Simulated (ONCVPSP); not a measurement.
Pseudopotential generation, with input and output: Hf

Hafnium (Hf, Z = 72), core [Xe], reference valence 4f14 5d2 6s1.5 6p0.5, valence charge 18. Level asked for: ONCV potential, revPBE, scalar-relativistic, made with ONCVPSP 4.0.1.

**Input**
```
# ATOM AND REFERENCE CONFIGURATION
# atsym  z   nc   nv     iexc    psfile
  Hf 72.00   11    4  -102130      upf
#
#   n    l    f
    1    0    2.00
    2    0    2.00
    2    1    6.00
    3    0    2.00
    3    1    6.00
    3    2   10.00
    4    0    2.00
    4    1    6.00
    4    2   10.00
    5    0    2.00
    5    1    6.00
    4    3   14.00
    5    2    2.00
    6    0    1.50
    6    1    0.50
#
# PSEUDOPOTENTIAL AND OPTIMIZATION
# lmax
    3
#
#   l,   rc,      ep,       ncon, nbas, qcut
    0    2.30    0.00    5    9    2.40
    1    4.00    0.00    4    8    2.40
    2    3.15    0.00    4    9    4.50
    3    1.20    0.00    4    8   13.70
#
# LOCAL POTENTIAL
# lloc, lpopt,  rc(5),   dvloc0
    4    5    1.00    1.00
#
# VANDERBILT-KLEINMAN-BYLANDER PROJECTORs
# l, nproj, debl
    0    3    3.70
    1    2    3.30
    2    2    1.10
    3    2    1.80
#
# MODEL CORE CHARGE
# icmod, fcfact, rcfact
    0    0.00    0.00
#
# LOG DERIVATIVE ANALYSIS
# epsh1, epsh2, depsh
   -2.00    5.00    0.02
#
# OUTPUT GRID
# rlmax, drl
    6.00    0.01
#
# TEST CONFIGURATIONS
# ncnf
    4
# nvcnf
#   n    l    f
    4
    4    3   14.00
    5    2    2.00
    6    0    2.00
    6    1    0.00
#
    4
    4    3   14.00
    5    2    2.00
    6    0    1.00
    6    1    0.00
#
    4
    4    3   14.00
    5    2    2.00
    6    0    0.00
    6    1    0.00
#
    4
    4    3   14.00
    5    2    1.00
    6    0    0.00
    6    1    0.00
#
```

Command:
```bash
oncvpsp.x < Hf.dat > Hf.out
```

**Output (extracts)**
```
ONCVPSP  (Optimized Norm-Conservinng Vanderbilt PSeudopotential)
scalar-relativistic version 4.0.1

#   n    l    f        energy (Ha)
    1    0    2.00    -2.3993952E+03
    2    0    2.00    -4.1036357E+02
    2    1    6.00    -3.6027657E+02
    3    0    2.00    -9.3525587E+01
    3    1    6.00    -7.8565392E+01
    3    2   10.00    -6.0877973E+01
    4    0    2.00    -1.8865969E+01
    4    1    6.00    -1.3959460E+01
    4    2   10.00    -7.6227444E+00
    5    0    2.00    -2.4900033E+00
    5    1    6.00    -1.3344339E+00
    4    3   14.00    -6.4539503E-01
    5    2    2.00    -1.1948220E-01
    6    0    1.50    -2.0298160E-01
    6    1    0.50    -6.3059230E-02

Reference configufation results
  iterations    38
  all-electron total energy (Ha)   -1.50784864D+04

Begin loop to  construct optimized pseudo wave functions
and semi-local pseudopoentials for all angular momenta

   Wellstate for l =  0  n =  9
     eigenvalue =   3.4970
     asymptotic potential =   3.9970
     half-point radius =  4.5081

   Wellstate for l =  0  n = 10
     eigenvalue =   7.1970
     asymptotic potential =   7.6970
     half-point radius =  3.9353

Calculating optimized projector #   1

 for l=   0

    Fraction of norm inside rc  0.160619
    Optimizing pswf for qcut=   2.40 a_B^-1,  ecut=   2.88 Ha

optimize: ERROR ps0norm > uunorm, code will stop
```

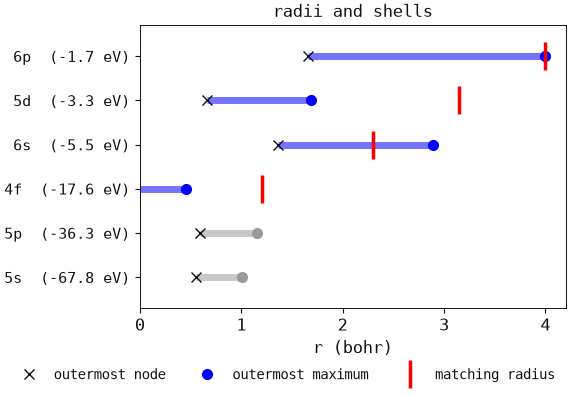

Outer shells of the all-electron reference atom: each bar runs from the outermost node (or the nucleus) to the outermost maximum of u(r); the tick is the radius chosen for the pseudo-wave. Shells without a tick have no pseudo-wave of their own. Levels, nodes and maxima are from ld1.x, scalar-relativistic.

- Radii against the shells: 4f: 1.20 bohr, outside the maximum; 6s: 2.30 bohr, between node and maximum; 5d: 3.15 bohr, outside the maximum; 6p: 4.00 bohr, outside the maximum.

**What the run reported**

- outcome: ended with an error
- hardware: 1 CPU thread, shared host
- wall time: 0.71 s

**What went wrong**

The generator stopped with the message “optimize: ERROR ps0norm > uunorm, code will stop”. In words: the continuity conditions at rc already need more norm inside rc than the all-electron wave has, so norm conservation cannot be met. It was at work on the s channel when it stopped.
